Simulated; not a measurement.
**B2Pd: structure types compared**

2 trial structures of B2Pd are relaxed, then compared.

Method: DFT PBE, scalar-relativistic, plane waves, PAW.

## 1. The starting structure

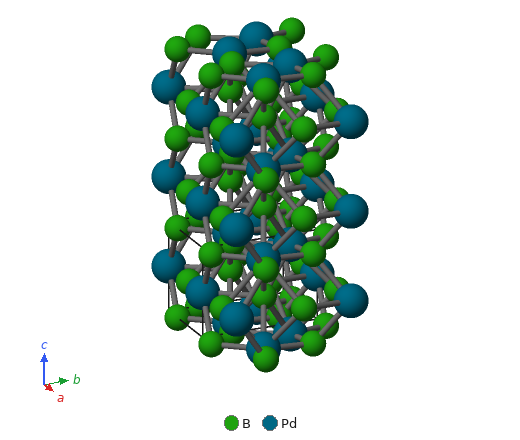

The starting structure, seen slightly off an axis (boron green, palladium blue). 2×1×3 cells are drawn. Atoms on the faces are drawn again on the opposite ones.

Coordinates:

```
B Pd
1.0
     5.18299    0.00000    0.00000
    -2.59150    4.48860    0.00000
     0.00000    0.00000    3.03113
B Pd
6 3
Direct
  0.25600 0.00000 0.00000
  0.74399 0.74399 0.00000
  0.00000 0.25600 0.00000
  0.58901 0.00000 0.50000
  0.41099 0.41099 0.50000
  0.00000 0.58901 0.50000
  0.33333 0.66667 0.00000
  0.66667 0.33333 0.00000
  0.00000 0.00000 0.50000
```

This is candidate A: Fe2P type (P-62m, No. 189).

## 2. Quick check of gap, pressure and forces (candidate A)

input.yaml reads:

```yaml
crystal:
  lattice:
    - [5.1829909107, 0.0, 0.0]
    - [-2.5914954554, 4.4886017963, 0.0]
    - [0.0, 0.0, 3.0311283757]
  atoms:
    - { symbol: B, position: [0.256005, 0.0, 0.0] }
    - { symbol: B, position: [0.743995, 0.743995, 0.0] }
    - { symbol: B, position: [0.0, 0.256005, 0.0] }
    - { symbol: B, position: [0.589005, 0.0, 0.5] }
    - { symbol: B, position: [0.410995, 0.410995, 0.5] }
    - { symbol: B, position: [0.0, 0.589005, 0.5] }
    - { symbol: Pd, position: [0.3333333333, 0.6666666667, 0.0] }
    - { symbol: Pd, position: [0.6666666667, 0.3333333333, 0.0] }
    - { symbol: Pd, position: [0.0, 0.0, 0.5] }
basis:
  ecutwfc: 420
kpoints:
  mp_grid: { grid: [6, 6, 6] }
hamiltonian:
  xc: pbe
scf:
  occupations: { method: gaussian, width: 0.1 }
  lower_state_search: "off"
output:
  forces: true
  stress: true
  eigenvalues: true
```

On the command line:

```bash
$ dft run input.yaml --threads 1 --pin off --max-ram 2560MiB --backend cpu --events-out ev --progress --plain --runs-dir out
```

What it wrote, cut to the lines that bear on the results:

```text
[...]
SCF converged after 8 iterations
Free energy (F): -21839.940784 eV
[...]
E sigma→0 (E₀):  -21839.933747 eV
Entropy (-TS):   -0.014073 eV (-1.564 meV/atom)
Fermi energy:    21.594786 eV
[...]
--- Forces (eV/Å), atoms counted from 1 ---
  atom   1  B     -0.93780218    -0.00000000    -0.00000000
  atom   2  B      0.46890109     0.81216051     0.00000000
  atom   3  B      0.46890109    -0.81216051    -0.00000000
  atom   4  B      1.20954356     0.00000000     0.00000000
  atom   5  B     -0.60477178    -1.04749545    -0.00000000
  atom   6  B     -0.60477178     1.04749545     0.00000000
  atom   7  Pd     0.00000000     0.00000000     0.00000000
  atom   8  Pd    -0.00000000     0.00000000    -0.00000000
[...]
--- Stress (GPa, compression-positive) ---
       97.847086      -0.000000       0.000000
       -0.000000      97.847086       0.000000
        0.000000       0.000000      64.744460
  P = ⅓ Tr σ = 86.8129 GPa (868.129 kbar)
--- Band table (eV; the first three rows and the last of 28) ---
[...]
```

Wall time 9.2 s (1 thread of Arm Neoverse V2, shared host); peak memory 0.32 GiB.

The probe gives pressure 86.8 GPa, largest force 1.21 eV/Å, gap on this mesh none (metal). With stress or forces this large, a rough relaxation on a coarse mesh goes ahead of the careful one.

[end of part 1 of 4]
